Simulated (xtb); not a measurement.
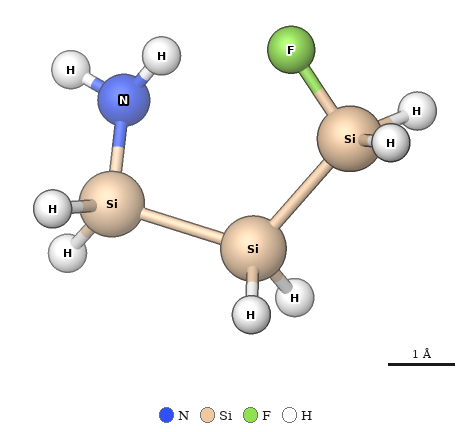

The input geometry (ball-and-stick view, seen at a tilt). Bond lengths as drawn: F–Si 1.63 Å, H–N 1.01 Å, H–Si 1.46 to 1.48 Å, N–Si 1.72 Å and Si–Si 2.31 to 2.32 Å.

# Si3NH8F (charge +1): energy and gradient calculation

System: Si3NH8F, charge +1, multiplicity 2.
Method: GFN0-xTB (xtb 6.7.1).

The geometry is that of the parent species in another charge or spin state. The geometry comes from this level: GFN2-xTB.

### What the program printed
```
* xtb version 6.7.1
   ID    Z sym.   atoms
    1    7 N      1
    2   14 Si     2-4
    3    9 F      5
    4    1 H      6-13

           -------------------------------------------------
          |                Calculation Setup                |
           -------------------------------------------------

          program call               : xtb geom.xyz --grad --gfn0 --json -c 1 --uhf 1 --parallel 1
          coordinate file            : geom.xyz
          omp threads                :                     1

########################################################################
[WARNING] Please study the warnings concerning your input carefully
-1- prog_main_parseArguments: The use of '--gfn0' is discouraged, please use '--gfn 0' next time
########################################################################

           -------------------------------------------------
          |                 G F N 0 - x T B                 |
           -------------------------------------------------

      * Hamiltonian:
        H0-scaling (s, p, d)           2.000000    2.486800    2.270000
        zeta-weighting                 1.000000
      * Dispersion:
        s8                             2.850000
        a1                             0.800000
        a2                             4.600000
        s9                             0.000000
      * Repulsion:
        kExp                           1.500000
        rExp                           1.000000
      * Coulomb:
        alpha                          0.000000
        third order                    atomic
        anisotropic                    false
      * Polar bond correction:
        rad-shift                      0.053700
        strength                      -0.012900
        en-exp                         3.484700
        en-scale                       0.509700

          ...................................................
          :                      SETUP                      :
          :.................................................:
          :  # basis functions                  54          :
          :  # atomic orbitals                  51          :
          :  # shells                           29          :
          :  # electrons                        31          :
          :  electronic temp.          300.0000000     K    :
          :  accuracy                    1.0000000          :
          :  -> integral cutoff          0.2500000E+02      :
          :  -> integral neglect         0.1000000E-07      :
          ...................................................
  Checking positiv definite overlap ...  done.

         #    Occupation            Energy/Eh            Energy/eV
      -------------------------------------------------------------
         1        2.0000           -0.8234147             -22.4063
       ...           ...                  ...                  ...
        10        2.0000           -0.4718389             -12.8394
        11        2.0000           -0.4529232             -12.3247
        12        2.0000           -0.4515474             -12.2872
        13        2.0000           -0.4455941             -12.1252
        14        2.0000           -0.4425952             -12.0436
        15        2.0000           -0.4003410             -10.8938
        16        1.0000           -0.3707687             -10.0891 (HOMO)
        17                         -0.2707890              -7.3685 (LUMO)
        18                         -0.2665552              -7.2533
        19                         -0.2479244              -6.7464
        20                         -0.2292793              -6.2390
        21                         -0.2208337              -6.0092
       ...                                ...                  ...
        51                          1.8728058              50.9616
      -------------------------------------------------------------
                  HL-Gap            0.0999798 Eh            2.7206 eV
             Fermi-level            0.0000000 Eh            0.0000 eV

 EHT (total)                   0 d,  0 h,  0 min,  0.006 sec
 EHT setup                      ...        0 min,  0.000 sec (  1.239%)
 Coordination number            ...        0 min,  0.000 sec (  0.507%)
 EEQ model density              ...        0 min,  0.000 sec (  0.846%)
 D4 Dispersion                  ...        0 min,  0.000 sec (  2.367%)
 Integral evaluation            ...        0 min,  0.002 sec ( 33.375%)
 Cholesky factorization         ...        0 min,  0.000 sec (  0.737%)
 Zeroth order Hamiltonian       ...        0 min,  0.001 sec (  9.747%)
 Gradient calculation           ...        0 min,  0.003 sec ( 47.979%)

         :::::::::::::::::::::::::::::::::::::::::::::::::::::
         ::                     SUMMARY                     ::
         :::::::::::::::::::::::::::::::::::::::::::::::::::::
         :: total energy             -15.027281251782 Eh    ::
         :: gradient norm              0.033438699965 Eh/a0 ::
         :: HOMO-LUMO gap              2.720588036468 eV    ::
         ::.................................................::
         :: H0 energy                -16.327047703015 Eh    ::
         :: repulsion energy           0.164880362388 Eh    ::
         :: electrostat energy         1.138136324438 Eh    ::
         :: -> Gsolv                   0.000000000000 Eh    ::
         ::    -> Gsasa                0.000000000000 Eh    ::
         ::    -> Gshift               0.000000000000 Eh    ::
         :: dispersion energy         -0.003250235594 Eh    ::
         :: short-range corr.         -0.000000000000 Eh    ::
         :: add. restraining           0.000000000000 Eh    ::
         :: total charge               1.000000000000 e     ::
         :::::::::::::::::::::::::::::::::::::::::::::::::::::

           -------------------------------------------------
          |                Property Printout                |
           -------------------------------------------------

    * Orbital Energies and Occupations

         #    Occupation            Energy/Eh            Energy/eV
      -------------------------------------------------------------
         1        2.0000           -0.8234147             -22.4063
       ...           ...                  ...                  ...
         4        2.0000           -0.5874411             -15.9851
         5        2.0000           -0.5660107             -15.4019
         6        2.0000           -0.5621583             -15.2971
         7        2.0000           -0.5022426             -13.6667
         8        2.0000           -0.4785155             -13.0211
         9        2.0000           -0.4765136             -12.9666
        10        2.0000           -0.4718389             -12.8394
        11        2.0000           -0.4529232             -12.3247
        12        2.0000           -0.4515474             -12.2872
        13        2.0000           -0.4455941             -12.1252
        14        2.0000           -0.4425952             -12.0436
        15        2.0000           -0.4003410             -10.8938
        16        1.0000           -0.3707687             -10.0891 (HOMO)
        17                         -0.2707890              -7.3685 (LUMO)
        18                         -0.2665552              -7.2533
        19                         -0.2479244              -6.7464
        20                         -0.2292793              -6.2390
        21                         -0.2208337              -6.0092
        22                         -0.2107140              -5.7338
        23                         -0.1822615              -4.9596
        24                         -0.1776907              -4.8352
        25                         -0.1442518              -3.9253
        26                         -0.1371537              -3.7321
        27                         -0.1236259              -3.3640
       ...                                ...                  ...
        51                          1.8728058              50.9616
      -------------------------------------------------------------
                  HL-Gap            0.0999798 Eh            2.7206 eV
             Fermi-level            0.0000000 Eh            0.0000 eV

     #   Z          covCN         q      C6AA      α(0)
     1   7 N        2.541    -1.269    66.908    12.244
     2  14 Si       3.593     0.601   134.817    21.529
     3  14 Si       3.713     0.332   143.216    22.117
     4  14 Si       3.485     0.483   141.290    22.237
     5   9 F        0.705    -0.251    11.832     3.964
     6   1 H        0.861     0.498     0.336     0.908
     7   1 H        0.861     0.526     0.305     0.866
     8   1 H        0.917     0.035     2.519     2.482
     9   1 H        0.914     0.006     2.964     2.693
    10   1 H        0.914    -0.010     3.248     2.819
    11   1 H        0.915     0.003     3.010     2.713
    12   1 H        0.919     0.022     2.706     2.573
    13   1 H        0.918     0.025     2.661     2.551

 Mol. C6AA /au·bohr⁶  :       3344.184806
 Mol. C8AA /au·bohr⁸  :     151463.256353
 Mol. α(0) /au        :         99.695861

Wiberg/Mayer (AO) data.
largest (>0.10) Wiberg bond orders for each atom

 ---------------------------------------------------------------------------
     #   Z sym  total        # sym  WBO       # sym  WBO       # sym  WBO
 ---------------------------------------------------------------------------
     1   7 N    3.017 --     2 Si   1.068     7 H    0.952     6 H    0.950
     2  14 Si   3.789 --     1 N    1.068     8 H    0.865     9 H    0.861
                             3 Si   0.750     4 Si   0.106
     3  14 Si   3.354 --    10 H    0.840    11 H    0.840     2 Si   0.750
                             4 Si   0.749
     4  14 Si   3.723 --     5 F    1.039    12 H    0.864    13 H    0.863
                             3 Si   0.749     2 Si   0.106
     5   9 F    1.096 --     4 Si   1.039
     6   1 H    0.987 --     1 N    0.950
     7   1 H    0.973 --     1 N    0.952
     8   1 H    0.923 --     2 Si   0.865
     9   1 H    0.925 --     2 Si   0.861
    10   1 H    0.920 --     3 Si   0.840
    11   1 H    0.921 --     3 Si   0.840
    12   1 H    0.926 --     4 Si   0.864
    13   1 H    0.926 --     4 Si   0.863
 ---------------------------------------------------------------------------

Topologies differ in total number of bonds
Writing topology from bond orders to xtbtopo.mol

 dipole moment from electron density (au)
     X       Y       Z
   1.2839  -0.6037   0.8014  total (Debye):    4.142

           -------------------------------------------------
          | TOTAL ENERGY              -15.027281251782 Eh   |
          | GRADIENT NORM               0.033438699965 Eh/α |
          | HOMO-LUMO GAP               2.720588036468 eV   |
           -------------------------------------------------

------------------------------------------------------------------------
------------------------------------------------------------------------
 total:
 *  cpu-time:     0 d,  0 h,  0 min,  0.018 sec
 * ratio c/w:     1.000 speedup
 SCF:
 *  cpu-time:     0 d,  0 h,  0 min,  0.006 sec
 * ratio c/w:     1.000 speedup
```

### Standard error
```
normal termination of xtb
```

This output came from the following input.

### The input (geom.xyz)
```
13

N     -2.00873     0.07093    -0.42352
Si    -1.31224    -0.33259     1.10084
Si     0.92851    -0.70798     0.64699
Si     1.83863     0.53384    -1.07679
F      0.69032     1.60435    -1.50853
H     -1.55438     0.75515    -1.00745
H     -3.00716     0.18742    -0.48981
H     -2.08765    -1.49986     1.53662
H     -1.50076     0.69023     2.15188
H      1.73860    -0.46365     1.85837
H      1.20634    -2.12772     0.35710
H      2.96413     1.42155    -0.79369
H      2.10439    -0.13168    -2.35201
```

Launched with:
```bash
xtb geom.xyz --grad --gfn0 --json -c 1 --uhf 1 --parallel 1 > xtb.out
```

### Results in brief

| quantity | value |
| --- | --- |
| outcome | converged |
| electrons treated | 31 |
| total energy | −15.027281 hartree |
| dispersion energy | −0.003250 hartree |
| basis functions | 54 |
| largest force | 0.961 eV/Å |
| hardware | 1 thread of Intel Xeon @ 2.50GHz (Skylake/Cascade Lake), 16 GiB of memory available, shared host |
| peak memory | 0.07 GiB |
